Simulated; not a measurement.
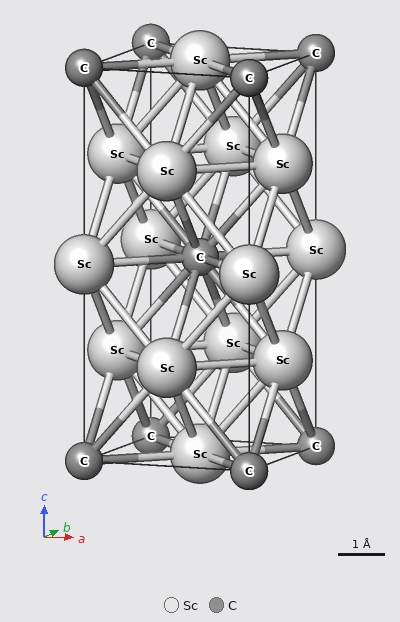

*The structure as given in the input (ball-and-stick view of the cell 2 times as large as that of the calculation, set on its symmetry axes, seen slightly off an axis).*

**Single-point calculation, with input and output: Sc3C**

Sc3C (I4/mmm, 4 atoms in the cell), computed with DFT PBE, scalar-relativistic, plane waves, PAW, spin-polarised.

The structure was built on a prototype by a generator; it need not be a known phase. It belongs to a series of runs on one base structure; here: TiAl3 (D0_22) type (I4/mmm, No. 139).

### The input
```yaml
crystal:
  lattice:
    - [-1.9452581938, 1.9452581938, 4.3452520693]
    - [1.9452581938, -1.9452581938, 4.3452520693]
    - [1.9452581938, 1.9452581938, -4.3452520693]
  atoms:
    - { symbol: Sc, position: [0.5, 0.5, 0.0] }
    - { symbol: Sc, position: [0.25, 0.75, 0.5] }
    - { symbol: Sc, position: [0.75, 0.25, 0.5] }
    - { symbol: C, position: [0.0, 0.0, 0.0], spin: 1.0 }
basis:
  ecutwfc: 420
kpoints:
  mp_grid: { grid: [6, 6, 6] }
hamiltonian:
  xc: pbe
scf:
  occupations: { method: gaussian, width: 0.1 }
  lower_state_search: "off"
output:
  forces: true
  stress: true
  eigenvalues: true
  populations: true
magnetization:
  spin_polarized: true
```

Command:
```bash
dft run input.yaml --threads 1 --pin off --max-ram 2560MiB --backend cpu --events-out ev --progress --plain --runs-dir out
```

### Output
```
Engine: dft, aarch64-unknown-linux-gnu
Pseudopotentials: kind: paw
Pseudopotential: Sc, paw, valence charge 11, recommended cutoff 420 eV (normal), Sc.paw
Pseudopotential: C, paw, valence charge 4, recommended cutoff 420 eV (normal), C.paw
Functional definition: PBE
  parameter kappa = 0.804
  parameter beta = 0.06672455060314922
  exchange = pbe_x(kappa = kappa, mu = beta*pi^2/3)
  correlation = pbe_c(beta = beta)
Crystal: 4 atoms, lattice volume = 65.770 Å³
Basis set: ecut = 420 eV, 1315 PW (Γ), exchange–correlation on 72×72×72 points (8 copies of the dense FFT grid, shifted against one another)
Bands: 23, of which v1, the nominal top of the filled ones, is band 19 counted from 1 (18 counted from 0)
Symmetry: 16 space group operations
Space group: I4/mmm (ITA 139), of the structure as read, at distance tolerance 4.0e-5 Å
Magnetic group: BNS 139.531 (UNI 1191), of the structure as read, at distance tolerance 4.0e-5 Å
k-points: 30 of 216
Non-local potential: Sc, projectors of the file, l = 0: 3, l = 1: 2, l = 2: 3, l = 3: 1
Non-local potential: C, projectors of the file, l = 0: 2, l = 1: 2, l = 2: 1
PAW form: soft (Blöchl's): semilocal exchange-correlation on the pseudo side does not see the compensation charge
PAW one-centre angular grid: Sc, 590 points (default); XC on 64 Gauss nodes
PAW one-centre angular grid: C, 110 points (default); XC on 64 Gauss nodes
Initial density: superposition of atomic densities (chi_scale 0.1, normalization cell, long waves kept (reshape's long-wave potential 0.01 eV rms))
Starting moments: Σ|m| = 1 μB on 1 of 4 sites
Initial wavefunctions: pseudopotential atomic-orbital guess
Functional: x = pbe(κ = 0.804, μ = 0.2195149727645171), c = pbe(β = 0.06672455060314922)
SCF iter   1: F=—  HF=-6656.181893 eV  |F-HF|=—  |Δ(HF+E_count)|=         —  Δρ=3.51e-2 (↑3.51e-2 ↓1.89e-2)  dr2=3.29e0  dr2_m=1.42e-1  M=0.143 μB ∫|m|=0.478 μB  β_m=0.30  ethr=3.10e-3  ⟨swp⟩=4.2  Hψ=5088  notcnv=0
preconditioner: auto → Kerker (q_TF=auto, 2.479 Å⁻¹)  [metal: Δε(μ)=0.019 eV  Ē_g=3.813 eV  σ=0.100 eV  W_gap=0.11  n_scr=14 (ndim 8)  ℏωp=16.5 eV  f_vac=0.000  D(μ)=4.01/eV (n_scr^D=36)]
spin=Collinear: Kerker preconditioning applied to the charge; magnetization (m = ρ↑ − ρ↓) channel mixes plain (no charge-response kernel on spin).
SCF iter   2: F=—  HF=-6655.899940 eV  |F-HF|=—  |Δ(HF+E_count)|=   2.82e-1  Δρ=2.19e-2 (↑2.19e-2 ↓1.40e-2)  dr2=1.09e0  dr2_m=8.99e-2  M=0.078 μB ∫|m|=0.415 μB  β_m=0.30  ethr=3.10e-3  ⟨swp⟩=2.0  Hψ=2304  notcnv=0
SCF iter   3: F=—  HF=-6655.787353 eV  |F-HF|=—  |Δ(HF+E_count)|=   1.13e-1  Δρ=1.35e-2 (↑1.18e-2 ↓1.35e-2)  dr2=2.72e-1  dr2_m=5.80e-2  M=0.040 μB ∫|m|=0.348 μB  β_m=0.30  ethr=2.94e-3  ⟨swp⟩=2.0  Hψ=1924  notcnv=0
SCF iter   4: F=—  HF=-6655.737835 eV  |F-HF|=—  |Δ(HF+E_count)|=   4.95e-2  Δρ=8.42e-3 (↑7.76e-3 ↓8.42e-3)  dr2=1.11e-2  dr2_m=3.64e-2  M=0.022 μB ∫|m|=0.296 μB  β_m=0.30  ethr=7.35e-4  ⟨swp⟩=2.0  Hψ=2490  notcnv=0  defer=2
SCF iter   5: F=—  HF=-6655.755217 eV  |F-HF|=—  |Δ(HF+E_count)|=   1.74e-2  Δρ=6.53e-3 (↑6.36e-3 ↓6.53e-3)  dr2=3.88e-3  dr2_m=2.38e-2  M=0.003 μB ∫|m|=0.259 μB  β_m=0.30  ethr=3.00e-5  ⟨swp⟩=2.0  Hψ=1740  notcnv=0  defer=2
SCF iter   6: F=—  HF=-6655.766258 eV  |F-HF|=—  |Δ(HF+E_count)|=   1.10e-2  Δρ=5.21e-3 (↑5.06e-3 ↓5.21e-3)  dr2=9.01e-4  dr2_m=1.56e-2  M=-0.011 μB ∫|m|=0.226 μB  β_m=0.30  ethr=1.05e-5  ⟨swp⟩=2.0  Hψ=1760  notcnv=0  defer=2
SCF iter   7: F=—  HF=-6655.773588 eV  |F-HF|=—  |Δ(HF+E_count)|=   7.33e-3  Δρ=4.14e-3 (↑4.14e-3 ↓4.13e-3)  dr2=1.81e-4  dr2_m=1.03e-2  M=-0.021 μB ∫|m|=0.198 μB  β_m=0.30  ethr=2.44e-6  ⟨swp⟩=2.4  Hψ=2286  notcnv=0  defer=2
SCF iter   8: F=—  HF=-6655.778136 eV  |F-HF|=—  |Δ(HF+E_count)|=   4.55e-3  Δρ=3.36e-3 (↑3.35e-3 ↓3.36e-3)  dr2=4.39e-5  dr2_m=6.77e-3  M=-0.028 μB ∫|m|=0.176 μB  β_m=0.30  ethr=4.90e-7  ⟨swp⟩=2.1  Hψ=2423  notcnv=0  defer=2
Mixer restart at iter 8: flushing history
spin-set hold released at iteration 8 (site moments contracting): the magnetisation degrees of freedom join the quasi-Newton model from the next iteration; the mixer history was flushed
SCF iter   9: F=—  HF=-6655.781125 eV  |F-HF|=—  |Δ(HF+E_count)|=   2.99e-3  Δρ=2.75e-3 (↑2.72e-3 ↓2.75e-3)  dr2=1.34e-5  dr2_m=4.51e-3  M=-0.033 μB ∫|m|=0.157 μB  β_m=0.50  ethr=1.19e-7  ⟨swp⟩=2.4  Hψ=1862  notcnv=0  defer=2
SCF iter  10: F=—  HF=-6655.786802 eV  |F-HF|=—  |Δ(HF+E_count)|=   5.68e-3  Δρ=8.28e-4 (↑8.28e-4 ↓7.25e-4)  dr2=5.07e-5  dr2_m=3.59e-4  M=-0.044 μB ∫|m|=0.086 μB  β_m=0.68  ethr=3.62e-8  ⟨swp⟩=3.0  Hψ=2940  notcnv=0  defer=2
SCF iter  11: F=—  HF=-6655.787367 eV  |F-HF|=—  |Δ(HF+E_count)|=   5.65e-4  Δρ=2.36e-4 (↑1.86e-4 ↓2.36e-4)  dr2=8.33e-6  dr2_m=2.62e-5  M=-0.044 μB ∫|m|=0.054 μB  β_m=0.84  ethr=3.62e-8  ⟨swp⟩=3.0  Hψ=2896  notcnv=0  defer=2
SCF iter  12: F=—  HF=-6655.787444 eV  |F-HF|=—  |Δ(HF+E_count)|=   7.75e-5  Δρ=1.13e-4 (↑1.13e-4 ↓8.56e-5)  dr2=2.99e-6  dr2_m=5.63e-6  M=-0.038 μB ∫|m|=0.043 μB  β_m=0.92  ethr=2.25e-8  ⟨swp⟩=2.1  Hψ=2500  notcnv=0  defer=2
SCF iter  13: F=—  HF=-6655.787464 eV  |F-HF|=—  |Δ(HF+E_count)|=   2.01e-5  Δρ=3.51e-5 (↑3.27e-5 ↓3.51e-5)  dr2=1.20e-6  dr2_m=5.34e-7  M=-0.033 μB ∫|m|=0.034 μB  β_m=0.96  ethr=8.07e-9  ⟨swp⟩=2.4  Hψ=2564  notcnv=0  defer=2
SCF iter  14: F=—  HF=-6655.787466 eV  |F-HF|=—  |Δ(HF+E_count)|=   1.48e-6  Δρ=1.96e-5 (↑1.89e-5 ↓1.96e-5)  dr2=5.08e-7  dr2_m=1.51e-7  M=-0.031 μB ∫|m|=0.032 μB  β_m=0.98  ethr=3.24e-9  ⟨swp⟩=2.1  Hψ=2315  notcnv=0  defer=2
iter 15 did not close the SCF: its close was put off for a magnetic moment that had not settled (scf_convergence_deferred on its scf_iter line)
SCF iter  15: F=-6655.787466 eV  HF=-6655.787466 eV  |F-HF|=1.15e-7  |Δ(HF+E_count)|=   4.43e-7  Δρ=1.19e-5 (↑1.17e-5 ↓1.19e-5)  dr2=6.34e-9  dr2_m=8.35e-8  M=-0.030 μB ∫|m|=0.031 μB  β_m=0.99  ethr=2.70e-10  ⟨swp⟩=2.2  Hψ=4635  notcnv=0
iter 16 did not close the SCF: its close was put off for a magnetic moment that had not settled (scf_convergence_deferred on its scf_iter line)
SCF iter  16: F=-6655.787467 eV  HF=-6655.787467 eV  |F-HF|=9.48e-8  |Δ(HF+E_count)|=   4.43e-7  Δρ=1.11e-5 (↑1.09e-5 ↓1.11e-5)  dr2=1.11e-9  dr2_m=7.30e-8  M=-0.028 μB ∫|m|=0.029 μB  β_m=1.00  ethr=1.71e-11  ⟨swp⟩=1.1  Hψ=4426  notcnv=0
iter 17 did not close the SCF: its close was put off for a magnetic moment that had not settled (scf_convergence_deferred on its scf_iter line)
SCF iter  17: F=-6655.787468 eV  HF=-6655.787468 eV  |F-HF|=7.11e-8  |Δ(HF+E_count)|=   9.85e-7  Δρ=9.58e-6 (↑9.58e-6 ↓9.49e-6)  dr2=1.54e-9  dr2_m=5.45e-8  M=-0.024 μB ∫|m|=0.025 μB  β_m=0.25  ethr=3.01e-12  ⟨swp⟩=1.0  Hψ=5338  notcnv=0
iter 18 did not close the SCF: its close was put off for a magnetic moment that had not settled (scf_convergence_deferred on its scf_iter line)
SCF iter  18: F=-6655.787469 eV  HF=-6655.787469 eV  |F-HF|=4.91e-8  |Δ(HF+E_count)|=   9.37e-7  Δρ=7.67e-6 (↑7.67e-6 ↓7.62e-6)  dr2=2.00e-10  dr2_m=3.52e-8  M=-0.019 μB ∫|m|=0.020 μB  β_m=0.38  ethr=3.01e-12  ⟨swp⟩=1.0  Hψ=5367  notcnv=0
iter 19 did not close the SCF: its close was put off for a magnetic moment that had not settled (scf_convergence_deferred on its scf_iter line)
SCF iter  19: F=-6655.787470 eV  HF=-6655.787470 eV  |F-HF|=1.44e-8  |Δ(HF+E_count)|=   1.21e-6  Δρ=4.27e-6 (↑4.03e-6 ↓4.27e-6)  dr2=1.04e-10  dr2_m=1.04e-8  M=-0.011 μB ∫|m|=0.011 μB  β_m=0.77  ethr=1.00e-12  ⟨swp⟩=1.1  Hψ=5773  notcnv=0
iter 20 did not close the SCF: its close was put off for a magnetic moment that had not settled (scf_convergence_deferred on its scf_iter line)
SCF iter  20: F=-6655.787470 eV  HF=-6655.787470 eV  |F-HF|=1.15e-9  |Δ(HF+E_count)|=   5.51e-7  Δρ=9.50e-7 (↑3.67e-7 ↓9.50e-7)  dr2=1.80e-9  dr2_m=1.10e-10  M=-0.001 μB ∫|m|=0.001 μB  β_m=0.88  ethr=1.00e-12  ⟨swp⟩=1.3  Hψ=5924  notcnv=0
SCF iter  21: F=-6655.787470 eV  HF=-6655.787470 eV  |F-HF|=1.53e-10  |Δ(HF+E_count)|=   2.50e-9  Δρ=3.25e-7 (↑2.39e-7 ↓3.25e-7)  dr2=2.43e-10  dr2_m=1.09e-11  M=-0.000 μB ∫|m|=0.000 μB  ethr=1.00e-12  ⟨swp⟩=1.0  Hψ=4551  notcnv=0
WARN: the starting moments were not kept: the SCF closed with an absolute magnetisation of 8.9e-5 μB, where they sum to 1 μB in size (1 site). That is at most 0.1 of that sum. Measured as dr2_m measures the in/out step, that magnetisation stands 1.0e-9 eV from none, at or under the dr2_threshold of 1.0e-7 eV: it is no larger than a step whose dr2_m would equal this threshold. The system may hold no moment; this SCF shows only that its start led to no more than that. To try another start: raise the starting moments (crystal.atoms[].spin, magnetization.per_species, magnetization.initial_magnetization, or on a non-collinear deck that types none of these the spinor_matrix: blocks that start its atoms; where the total moment is fixed, keep their sum and leave initial_magnetization as it is; typed ones take the place of any that the run laid by itself, positive ones on a crystal's lanthanoids without a Hubbard term where scf.initial_density.shell_occupations: [] is typed) or, if the notice of its spin-set hold's release reads "site moments contracting" or "site moments show no strong build", lengthen the hold (scf.mixing.spin_hold: { on: { confirm: 4 } }). Each may lead to a state that holds a moment. A second SCF, from the converged charge density, with the starting moments and any scf.initial_density.shell_occupations laid on it anew, would have followed, and was not run: the deck does not ask for one (magnetization.retry_lost_moments is false, the default). To let it run, set magnetization.retry_lost_moments: true and run the deck again, where that key's refused combinations let it; where memory then withholds it, that run's warning says so.
SCF 1 converged in 21 iterations: F = -6655.787470 eV  dr2 = 2.43e-10
  greatest PAW one-centre occupation: 0.998 electrons in one spin orbital (limit 2), on the Sc atom at site 0 (counted from 0), in its partial waves of l = 0
```

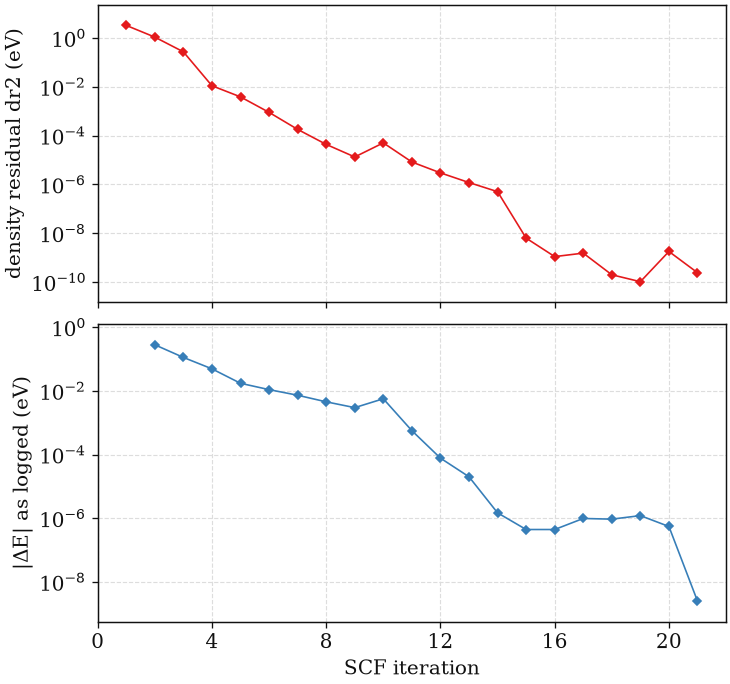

*Convergence of the self-consistent field: density residual dr2 and size of the energy change against the SCF iteration.*

The residual falls unevenly and jumps up by a factor of two or more 2 times on the way down.

```
SCF converged after 21 iterations
Magnetization: -0.0001 μB (18.5000 up, 18.5000 down)
Absolute magnetization: 0.0001 μB (∫|ρ↑−ρ↓|, with the PAW one-centre terms)
Spin contamination: 0.0000 ħ² per cell (⟨S²⟩ above its minimum at these occupations)
Per-site moments (μB) at R_I (Å): [(-8.874792857310931e-6, 1.1347918394956071), (-2.6760884876966464e-5, 1.1347918394956071), (-2.67608848769747e-5, 1.1347918394956071), (-6.499538674654454e-7, 1.1347918394956071)]
Free energy (F): -6655.787470 eV
Harris-Foulkes:  -6655.787470 eV  (|F-HF|=1.53e-10)
Internal energy: -6655.766594 eV  (E = F + TS)
E sigma→0 (E₀):  -6655.777032 eV
Entropy (-TS):   -0.020876 eV (-5.219 meV/atom)
Fermi energy:    11.959998 eV
--- Per-component energies (eV) ---
  E_band       = -389.843507
  E_kinetic    = 872.827463
  E_local      = -2331.077407  (includes V_loc(G=0)·N_el)
  E_nonlocal   = 281.047134
  E_hartree    = 796.815061
  E_xc         = -362.065025
  E_vxc        = -448.567534  (∫ρ·V_xc dr)
  E_paw        = -2967.284905  (= ΣΔE_a)
  E_vpaw       = -357.703522  (= ΣTr[D̂ρ^β])
  E_aug_tail   = 0.000038  (compensation charges beyond the density's cutoff)
  E_ewald      = -2946.028954
  E_smearing   = -0.020876  (= −TS)
  E_closure    = -0.000000  (closes the sum)
  Σ components = -6655.787470   (vs F -6655.787470, Δ=0.00e0)
--- Forces (eV/Å), atoms counted from 1 ---
  atom   1  Sc     0.00000000     0.00000000     0.00000000
  atom   2  Sc     0.00000000     0.00000000     0.00000000
  atom   3  Sc    -0.00000000     0.00000000    -0.00000000
  atom   4  C      0.00000000     0.00000000     0.00000000
  max |Σ_I F_I| component: 1.56e-17 eV/Å
--- Stress (GPa, compression-positive) ---
       -2.057979      -0.000000      -0.000000
       -0.000000      -2.057979       0.000000
       -0.000000       0.000000       7.900755
  P = ⅓ Tr σ = 1.2616 GPa (12.616 kbar)
--- Band table (eV; the first three rows and the last of 60) ---
  k-point 0 ↑: bands = ["-37.3009", "-37.0579", "-36.8417", "-16.2964", "-16.0881", "-16.0881", "-15.9547", "-15.9547", "-15.6333", "-15.4462", "-15.2348", "-15.2348", "1.9884", "9.0452", "9.2910", "10.3256", "10.3256", "11.3883", "11.7064", "12.3557", "12.7550", "13.1243", "13.1243"]
  k-point 1 ↑: bands = ["-37.2800", "-37.0424", "-36.8765", "-16.3113", "-16.0617", "-16.0302", "-15.9662", "-15.8654", "-15.5903", "-15.4927", "-15.4656", "-15.2162", "2.2921", "8.8040", "9.5129", "10.0116", "10.1078", "11.6908", "11.8099", "12.5658", "12.9009", "13.1026", "13.5298"]
  k-point 2 ↑: bands = ["-37.2453", "-37.0034", "-36.9453", "-16.3908", "-16.1507", "-16.0424", "-15.9300", "-15.9154", "-15.5468", "-15.5324", "-15.4027", "-15.1800", "2.7500", "8.3201", "9.7278", "9.8825", "10.9239", "11.3728", "11.9301", "12.1970", "12.8660", "13.7526", "13.9230"]
  k-point 29 ↓: bands = ["-37.2362", "-37.1245", "-36.8421", "-16.2313", "-16.2313", "-15.8879", "-15.8850", "-15.7882", "-15.7882", "-15.6226", "-15.2533", "-15.2533", "2.4143", "7.6337", "9.5715", "11.1570", "11.2470", "11.2470", "11.3184", "11.3184", "11.6686", "12.2806", "14.2082"]
--- Löwdin populations: 4 sites ---
  site symbol       q [e]    m [muB]
     0     Sc     10.5313    -0.0000
     1     Sc     10.6714    -0.0000
     2     Sc     10.6714    -0.0000
     3      C      4.9253    -0.0000
  spilling = 0.005420 (of n_electrons = 37.000000)
```

### File populations.tsv
```
# site	symbol	l	j	q_up	q_dn
# orbitals = lowdin
# n_electrons = 37.000000
# spilling = 0.005420
0	Sc	0_3S	-	0.971865	0.971865
0	Sc	0_4S	-	0.320019	0.320020
0	Sc	1_3P	-	2.987177	2.987177
0	Sc	2_3D	-	0.986593	0.986606
1	Sc	0_3S	-	0.966970	0.966970
1	Sc	0_4S	-	0.325323	0.325324
1	Sc	1_3P	-	2.982284	2.982285
1	Sc	2_3D	-	1.061113	1.061147
2	Sc	0_3S	-	0.966970	0.966970
2	Sc	0_4S	-	0.325323	0.325324
2	Sc	1_3P	-	2.982284	2.982285
2	Sc	2_3D	-	1.061113	1.061147
3	C	0_2S	-	0.754741	0.754741
3	C	1_2P	-	1.707916	1.707917
```

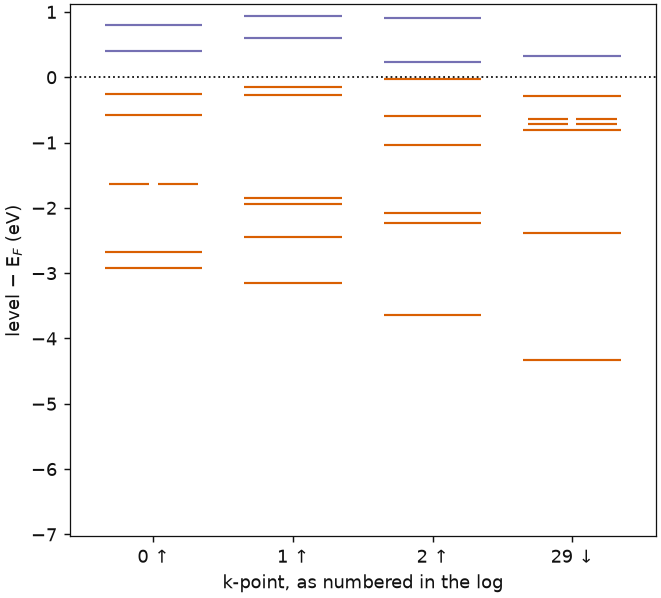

*Kohn–Sham levels near the Fermi level (dotted) at the few k-points that the log prints; levels within 0.02 eV of each other stand side by side.*

The system is metallic on the full mesh.

### Results in brief

| quantity | value |
| --- | --- |
| outcome | converged |
| space group (tolerance 0.01 Å) | I4/mmm (139) |
| electrons treated | 37 |
| free energy | −6655.7875 eV |
| Fermi energy | 11.960 eV |
| gap on the k-point mesh | none (metallic) |
| net moment of the cell | 0.00 μB |
| integrated absolute moment | 0.00 μB |
| pressure | 1.26 GPa |
| largest force (length of the vector) | under 0.001 eV/Å |
| hardware | 1 thread of Arm Neoverse V2, 24 GiB of memory available, shared host |
| wall time | 15 s |
| peak memory | 0.39 GiB |

### Remarks

Warnings of the run: some starting moments were not kept.
